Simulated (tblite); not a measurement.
## Geometry relaxation of C₅H₈SSi (part 1 of 2)

System: C₅H₈SSi.
Method: GFN2-xTB geometry optimisation, gas phase (tblite 0.8.0).

It belongs to a series of runs on one base structure; here: O replaced by S.

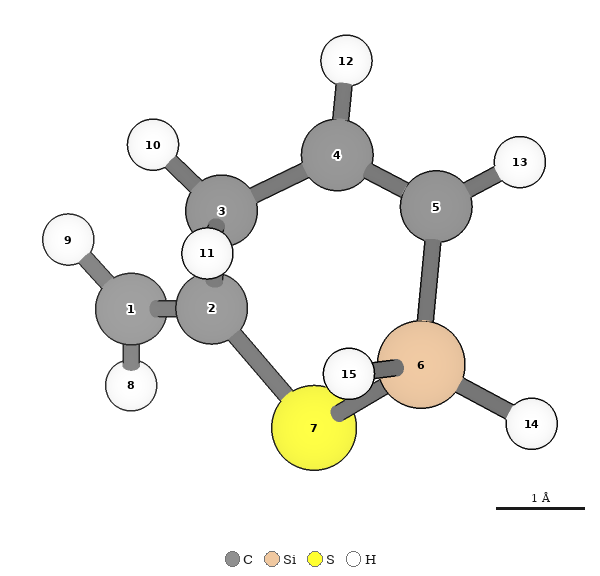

**Figure 1.** The structure as given in the input (ball-and-stick view, seen at a tilt; atoms are numbered from 1 in the order of the input). Bond lengths as drawn: C–C 1.33 to 1.49 Å, C–H 1.08 to 1.13 Å, C–S 1.81 Å, C–Si 1.86 Å, H–Si 1.43 to 1.47 Å and S–Si 2.18 Å.

**Input file**
```
{"job": {"kind": "relax", "xc": "GFN2-xTB", "basis": "xTB"}, "charge": 0, "multiplicity": 1}
C      2.492200    -0.028300    -0.709500
C      1.236600     0.223300    -0.326200
C      0.523600    -0.610100     0.683500
C     -0.753700    -1.180000     0.228400
C     -1.835300    -0.486100    -0.117500
Si    -1.632600     1.364100    -0.032200
S      0.309800     1.628700    -0.995000
H      2.922000     0.655200    -1.443600
H      3.083700    -0.855600    -0.333100
H      1.166800    -1.397500     1.096700
H      0.264500     0.103700     1.519300
H     -0.880200    -2.281800     0.181500
H     -2.764100    -0.942800    -0.438300
H     -2.678600     2.072500    -0.712800
H     -1.459100     1.742800     1.377000
```

The first line tells a small driver script what to run in tblite; the rest is the geometry in Å.

Launch command:
```bash
OMP_NUM_THREADS=1 python <driver script> task.json out
```

**Output**
```
step      E/eV     max force
  0    -536.54760    2.321
  1    -536.64251    0.669
  2    -536.66732    0.550
  3    -536.69838    0.384
  4    -536.71055    0.249
  5    -536.71787    0.250
  6    -536.72764    0.258
  7    -536.73790    0.296
  8    -536.74607    0.220
  9    -536.75112    0.199
 10    -536.75500    0.198
 11    -536.75876    0.173
 12    -536.76167    0.158
 13    -536.76324    0.083
 14    -536.76426    0.082
 15    -536.76537    0.081
 16    -536.76649    0.084
 17    -536.76745    0.073
 18    -536.76831    0.068
 19    -536.76927    0.075
 20    -536.77045    0.104
 21    -536.77175    0.101
 22    -536.77293    0.080
 23    -536.77396    0.072
 24    -536.77500    0.083
 25    -536.77613    0.101
 26    -536.77722    0.088
 27    -536.77820    0.081
 28    -536.77917    0.077
 29    -536.78017    0.091
 30    -536.78114    0.094
 31    -536.78202    0.064
 32    -536.78286    0.067
 33    -536.78372    0.071
 34    -536.78458    0.094
 35    -536.78530    0.073
 36    -536.78584    0.067
 37    -536.78629    0.060
 38    -536.78673    0.069
 39    -536.78721    0.082
 40    -536.78773    0.065
 41    -536.78826    0.059
 42    -536.78874    0.057
 43    -536.78917    0.052
 44    -536.78955    0.053
 45    -536.78988    0.037
 46    -536.79013    0.041
 47    -536.79032    0.044
 48    -536.79049    0.034
 49    -536.79069    0.042
 50    -536.79092    0.035
 51    -536.79115    0.038
 52    -536.79130    0.038
 53    -536.79152    0.036
 54    -536.79178    0.036
 55    -536.79205    0.042
 56    -536.79223    0.038
 57    -536.79234    0.023
 58    -536.79240    0.021
 59    -536.79246    0.028
 60    -536.79251    0.027
 61    -536.79257    0.018
 62    -536.79261    0.016
 63    -536.79265    0.017
 64    -536.79270    0.027
 65    -536.79278    0.037
 66    -536.79289    0.036
 67    -536.79298    0.023
 68    -536.79304    0.017
 69    -536.79308    0.018
 70    -536.79313    0.021
 71    -536.79319    0.018
 72    -536.79325    0.017
 73    -536.79329    0.017
 74    -536.79332    0.016
 75    -536.79337    0.023
 76    -536.79344    0.026
 77    -536.79350    0.018
 78    -536.79353    0.011
 79    -536.79354    0.009
```

**Trajectory as extended XYZ (Å, eV, eV/Å), 15 of the 80 frames kept, from step=0 to step=79**
```
15
Properties=species:S:1:pos:R:3:forces:R:3 step=0 energy=-536.54760
C     2.4922   -0.0283   -0.7095   -0.6160   0.7680  -0.3640
C     1.2366    0.2233   -0.3262    0.3620  -0.0350  -0.4870
C     0.5236   -0.6101    0.6835   -0.1550   0.6380   1.3340
C    -0.7537   -1.1800    0.2284   -1.4010  -1.7790  -0.5090
C    -1.8353   -0.4861   -0.1175    0.1930   0.5110   0.1180
Si   -1.6326    1.3641   -0.0322    0.3190  -0.0930   0.1810
S     0.3098    1.6287   -0.9950    0.3080  -0.4360   0.2670
H     2.9220    0.6552   -1.4436    0.1210  -0.4660   0.3340
H     3.0837   -0.8556   -0.3331   -0.2590   0.3090  -0.1150
H     1.1668   -1.3975    1.0967    0.0140   0.2420  -0.2310
H     0.2645    0.1037    1.5193    0.3350  -0.5840  -0.3540
H    -0.8802   -2.2818    0.1815    0.5980   0.5680   0.0990
H    -2.7641   -0.9428   -0.4383    0.3130  -0.1080   0.0620
H    -2.6786    2.0725   -0.7128   -0.0760   0.3090  -0.2530
H    -1.4591    1.7428    1.3770   -0.0570   0.1550  -0.0810
15
Properties=species:S:1:pos:R:3:forces:R:3 step=6 energy=-536.72764
C     2.4461    0.0011   -0.7268    0.1750  -0.0790  -0.0710
C     1.1968    0.2054   -0.3352   -0.0180   0.2190  -0.1160
C     0.4925   -0.6156    0.7086    0.0730   0.0840   0.2330
C    -0.7869   -1.2331    0.2362   -0.0730  -0.0260  -0.0340
C    -1.8299   -0.4795   -0.1019    0.0410  -0.1300   0.0510
Si   -1.6148    1.3782   -0.0286    0.0070  -0.1840   0.1350
S     0.3241    1.6116   -0.9778   -0.1330   0.1040  -0.0320
H     2.9491    0.6359   -1.4408   -0.2110  -0.0100   0.0770
H     3.0381   -0.8140   -0.3448   -0.0870  -0.0560   0.0480
H     1.1758   -1.3781    1.0747    0.0960  -0.1200  -0.0150
H     0.2776    0.0687    1.5445   -0.0020  -0.1460  -0.0500
H    -0.8151   -2.3159    0.1798    0.0170   0.0790  -0.0260
H    -2.7432   -0.9459   -0.4449    0.0490   0.0460  -0.0150
H    -2.6456    2.1060   -0.7404    0.1060   0.1000  -0.1140
H    -1.4691    1.7833    1.3754   -0.0400   0.1200  -0.0710
15
Properties=species:S:1:pos:R:3:forces:R:3 step=11 energy=-536.75876
C     2.4243   -0.0018   -0.7340   -0.1170   0.0490   0.0690
C     1.1792    0.2291   -0.3362    0.0210  -0.1000   0.1400
C     0.5024   -0.6203    0.7202    0.0340  -0.0310  -0.0770
C    -0.7750   -1.2481    0.2458    0.0790   0.0480  -0.0220
C    -1.8233   -0.4994   -0.0815    0.0310   0.0340   0.0100
Si   -1.6238    1.3566   -0.0091   -0.0300   0.1440  -0.0870
S     0.2970    1.6268   -0.9765    0.0000  -0.0600   0.0530
H     2.9168    0.6381   -1.4406    0.0010   0.0240  -0.0820
H     2.9967   -0.8202   -0.3346    0.0020  -0.0490  -0.0180
H     1.2019   -1.3896    1.0552    0.0030   0.0540  -0.0580
H     0.2807    0.0314    1.5703    0.0270   0.0240   0.0660
H    -0.7830   -2.3266    0.1688   -0.0320  -0.0200  -0.0360
H    -2.7303   -0.9450   -0.4556   -0.0420  -0.1000   0.0070
H    -2.5814    2.1370   -0.7776    0.0600  -0.0550  -0.0190
H    -1.4864    1.8401    1.3636   -0.0370   0.0390   0.0570
15
Properties=species:S:1:pos:R:3:forces:R:3 step=17 energy=-536.76745
C     2.4164    0.0023   -0.7270   -0.0050  -0.0370  -0.0470
C     1.1767    0.2302   -0.3166    0.0170   0.0360   0.0100
C     0.5085   -0.6241    0.7311   -0.0140  -0.0060  -0.0260
C    -0.7670   -1.2435    0.2421   -0.0160   0.0120   0.0300
C    -1.8200   -0.4963   -0.0781    0.0010   0.0220   0.0250
Si   -1.6284    1.3683   -0.0057   -0.0400  -0.0510   0.0150
S     0.2945    1.6237   -0.9613    0.0380   0.0210   0.0340
H     2.8932    0.6353   -1.4535    0.0040  -0.0130   0.0070
H     2.9837   -0.8295   -0.3449    0.0280   0.0210  -0.0270
H     1.2189   -1.3932    1.0382   -0.0390  -0.0060   0.0330
H     0.2911    0.0160    1.5946    0.0250  -0.0460   0.0010
H    -0.7825   -2.3224    0.1501    0.0120   0.0290  -0.0090
H    -2.7217   -0.9669   -0.4470    0.0440   0.0560   0.0180
H    -2.5573    2.1392   -0.8122   -0.0080  -0.0230  -0.0200
H    -1.5105    1.8688    1.3683   -0.0460  -0.0120  -0.0440
15
Properties=species:S:1:pos:R:3:forces:R:3 step=23 energy=-536.77396
C     2.4083   -0.0086   -0.7435    0.0560   0.0200   0.0050
C     1.1837    0.2341   -0.2973    0.0130  -0.0050  -0.0250
C     0.5174   -0.6292    0.7433    0.0090  -0.0090   0.0440
C    -0.7615   -1.2331    0.2517   -0.0060  -0.0200  -0.0510
C    -1.8151   -0.4853   -0.0598   -0.0170  -0.0130  -0.0250
Si   -1.6404    1.3770   -0.0095    0.0320  -0.0190   0.0280
S     0.3065    1.6433   -0.9165    0.0310   0.0140   0.0430
H     2.8783    0.6282   -1.4711   -0.0220   0.0130  -0.0120
H     2.9935   -0.8344   -0.3753   -0.0450  -0.0230  -0.0120
H     1.2166   -1.4105    1.0388    0.0520  -0.0490  -0.0060
H     0.3117   -0.0151    1.6262   -0.0130   0.0640  -0.0140
H    -0.7778   -2.3074    0.1259    0.0130  -0.0310   0.0540
H    -2.7091   -0.9631   -0.4320   -0.0360   0.0430  -0.0120
H    -2.5479    2.1216   -0.8621   -0.0320  -0.0050  -0.0210
H    -1.5686    1.8904    1.3592   -0.0360   0.0210   0.0050
15
Properties=species:S:1:pos:R:3:forces:R:3 step=28 energy=-536.77917
C     2.4114   -0.0117   -0.7554   -0.0470  -0.0090   0.0180
C     1.1964    0.2316   -0.2830   -0.0180  -0.0060   0.0080
C     0.5290   -0.6380    0.7546    0.0000   0.0090  -0.0570
C    -0.7550   -1.2311    0.2489    0.0090  -0.0110   0.0630
C    -1.8100   -0.4805   -0.0536    0.0500   0.0000  -0.0360
Si   -1.6445    1.3818   -0.0105    0.0150   0.0420  -0.0210
S     0.3294    1.6663   -0.8576   -0.0230   0.0330   0.0290
H     2.8638    0.6291   -1.4908    0.0110  -0.0020   0.0240
H     2.9896   -0.8495   -0.4066    0.0100  -0.0320  -0.0320
H     1.2231   -1.4326    1.0395   -0.0260   0.0720  -0.0060
H     0.3260   -0.0206    1.6385   -0.0010  -0.0330  -0.0490
H    -0.7696   -2.3069    0.1301   -0.0240  -0.0070   0.0210
H    -2.7138   -0.9400   -0.4262    0.0190  -0.0380  -0.0040
H    -2.5480    2.0961   -0.9017    0.0440  -0.0360   0.0330
H    -1.6324    1.9141    1.3521   -0.0180   0.0180   0.0090
15
Properties=species:S:1:pos:R:3:forces:R:3 step=34 energy=-536.78458
C     2.3987   -0.0224   -0.7724    0.0010   0.0090  -0.0280
C     1.2001    0.2355   -0.2685    0.0050   0.0150  -0.0010
C     0.5397   -0.6454    0.7581   -0.0070  -0.0040   0.0190
C    -0.7465   -1.2347    0.2582   -0.0010   0.0170   0.0030
C    -1.7901   -0.4738   -0.0550   -0.0210  -0.0110   0.0100
Si   -1.6406    1.3927   -0.0069   -0.0540  -0.0670   0.0170
S     0.3541    1.7133   -0.7683    0.0930   0.0050  -0.0110
H     2.8469    0.6292   -1.5000    0.0280   0.0190   0.0020
H     2.9733   -0.8804   -0.4648   -0.0570  -0.0020  -0.0230
H     1.2357   -1.4378    1.0337    0.0280  -0.0130   0.0030
H     0.3409   -0.0403    1.6483   -0.0230   0.0220   0.0270
H    -0.7703   -2.3120    0.1473   -0.0260   0.0290   0.0150
H    -2.6978   -0.9321   -0.4213    0.0210  -0.0110  -0.0100
H    -2.5226    2.0580   -0.9512   -0.0030   0.0240  -0.0150
H    -1.7256    1.9582    1.3408    0.0160  -0.0320  -0.0080
15
Properties=species:S:1:pos:R:3:forces:R:3 step=40 energy=-536.78773
C     2.3900   -0.0242   -0.7889    0.0090  -0.0080   0.0190
C     1.2040    0.2427   -0.2599    0.0000   0.0230  -0.0160
C     0.5455   -0.6447    0.7641   -0.0090   0.0090   0.0100
C    -0.7422   -1.2333    0.2690   -0.0170  -0.0020  -0.0380
C    -1.7847   -0.4760   -0.0549   -0.0080   0.0250  -0.0190
Si   -1.6417    1.3897   -0.0116    0.0170   0.0230   0.0010
S     0.3763    1.7400   -0.7208   -0.0580   0.0150   0.0240
H     2.8528    0.6372   -1.5000   -0.0320  -0.0190   0.0110
H     2.9424   -0.9038   -0.5057    0.0040  -0.0140  -0.0220
H     1.2467   -1.4352    1.0336   -0.0020  -0.0130   0.0200
H     0.3405   -0.0430    1.6557    0.0280   0.0130   0.0200
H    -0.7805   -2.3098    0.1672    0.0360  -0.0250   0.0190
H    -2.6865   -0.9405   -0.4278    0.0070   0.0030   0.0110
H    -2.5085    2.0491   -0.9752    0.0060   0.0170  -0.0110
H    -1.7586    1.9598    1.3333    0.0160  -0.0480  -0.0290
```

The GFN2-xTB geometry optimisation behind this (15 atoms in its input) took 0.45 s on one thread of Arm Neoverse V2, with a peak memory of 0.18 GiB. The host was shared, so the time is rough.
